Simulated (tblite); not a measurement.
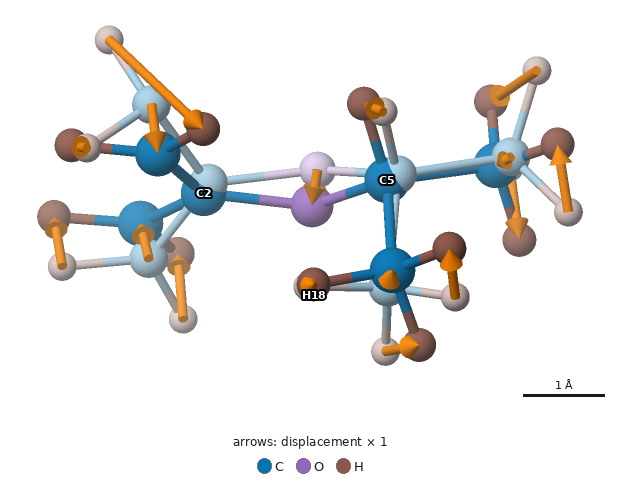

This is a relaxation of C6H11O (multiplicity 2). The starting structure is drawn faded, the final one solid; orange arrows show the displacements, at their true length. The two geometries are superimposed by the best rigid fit.

Style: ball-and-stick. Shown at a tilt.

Computed with GFN2-xTB geometry optimisation, gas phase in tblite 0.8.0. 

Atoms of which element are displaced furthest, and by how much?

Hydrogen: up to 2.29 Å, against 0.71 Å for carbon.

Describe the change and its energy.

After 168 geometry steps the energy has fallen by 161.0 kJ/mol. The largest move after the best rigid fit is that of an H atom, 2.29 Å. By element the largest moves are H 2.29 Å, C 0.71 Å, O 0.45 Å. Some distances before and after: C–C 1.498 → 1.378 Å, C–C 1.320 → 1.385 Å, C–H 1.126 → 1.073 Å, C–H 1.106 → 1.072 Å. Among the angles between lasting bonds that change: C–C–O 125.2° → 113.9°, H–C–H 105.7° → 117.0°, C–C–H 112.9° → 124.1°. Among other motions, groups turn about C–O by about 60°, C–C by about 40°.

The GFN2-xTB geometry optimisation behind this (18 atoms in its input) took 0.85 s of wall time on one thread of Arm Neoverse V2, with a peak memory of 0.18 GiB. The host was shared with other jobs, which can slow a run.
